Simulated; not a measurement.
# Ni/hBN/Cu, plane by plane

A film of hBN between Ni and Cu, with empty space beyond the electrodes. The picture shows the structure after relaxing the atoms with PBE with D3(BJ) dispersion.

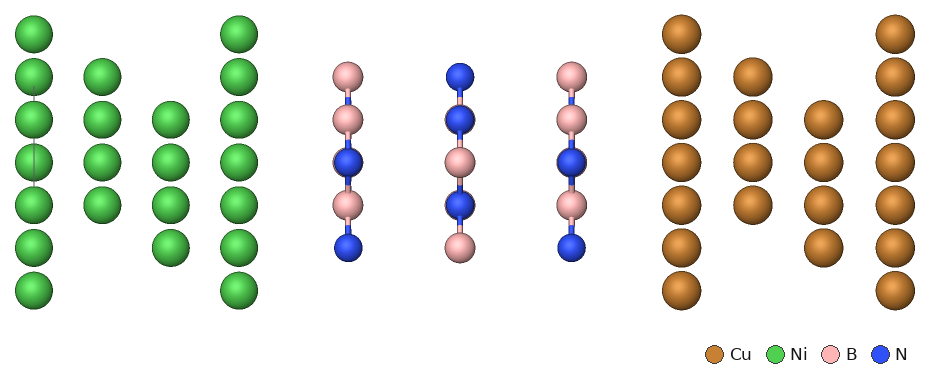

Left to right the picture shows four planes of Ni, three planes that hold B and N, and four planes of Cu. From its first to its last plane the hBN film measures 6.51 Å. Next to it the electrodes' nearest planes stand 3.18 Å away on the left and 3.20 Å on the right. To share one net in the plane, the materials are stretched (+) or compressed (−) along the interface: hBN by −0.8 % and Cu by −3.0 %.

| plane | atoms | distance to the next (Å) |
| --- | --- | --- |
| 1 | 1 Ni | 1.99 |
| 2 | 1 Ni | 1.99 |
| 3 | 1 Ni | 1.99 |
| 4 | 1 Ni | 3.18 |
| 5 | 1 B and 1 N | 3.26 |
| 6 | 1 N and 1 B | 3.25 |
| 7 | 1 B and 1 N | 3.20 |
| 8 | 1 Cu | 2.08 |
| 9 | 1 Cu | 2.06 |
| 10 | 1 Cu | 2.09 |
| 11 | 1 Cu |  |

Measured cost: 3.3 min on 4 threads of Arm Neoverse V1, shared host (relaxation of atoms, PBE+D3(BJ), spin-polarised, Cu4Ni4B3N3, 14 atoms, k-mesh 12×12×1, cutoff 420 eV).
